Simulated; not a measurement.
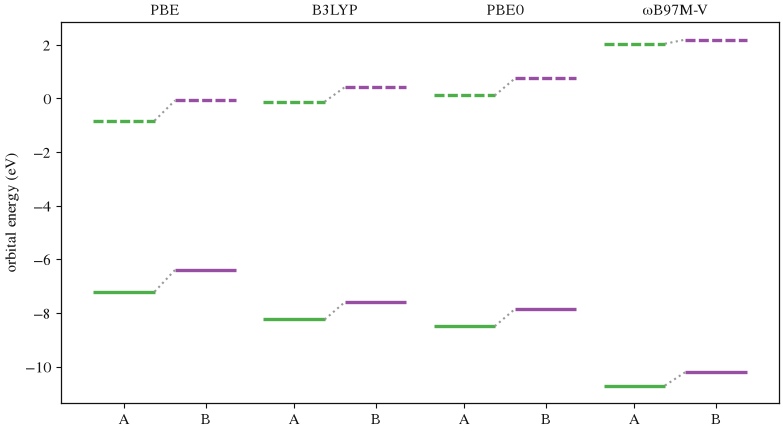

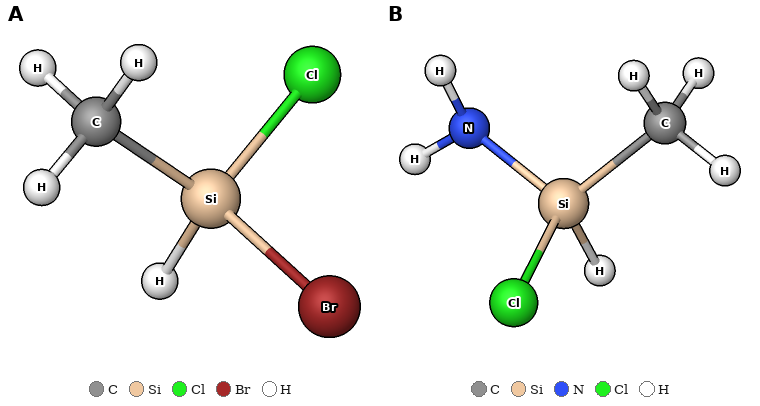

One change: A, CH₄BrClSi (SMILES C[Si@@H](Cl)Br), becomes B, CH₆ClNSi (SMILES C[Si@H](N)Cl). Br on Si is replaced by NH₂. HOMO (solid) and LUMO (dashed) computed in def2-TZVPP at PBE0-D4/def2-TZVP geometries, both minima by their frequencies, gas phase. Empty levels above zero depend strongly on the basis.

What does the change do to HOMO and LUMO?

PBE: the HOMO rises by 0.81 eV, the LUMO rises by 0.75 eV, and the separation goes from 6.38 to 6.32 eV. B3LYP: the HOMO rises by 0.66 eV, the LUMO rises by 0.55 eV, and the separation goes from 8.12 to 8.01 eV. PBE0: the HOMO rises by 0.65 eV, the LUMO rises by 0.65 eV, and the separation goes from 8.60 to 8.60 eV. ωB97M-V: the HOMO rises by 0.50 eV, the LUMO rises by 0.15 eV, and the separation goes from 12.74 to 12.40 eV.

Do the functionals agree on the effect?

They agree on the direction for both levels; the HOMO shift lies between 0.50 and 0.81 eV and the LUMO shift between 0.15 and 0.75 eV, while the separations themselves differ by up to 6.4 eV between functionals.
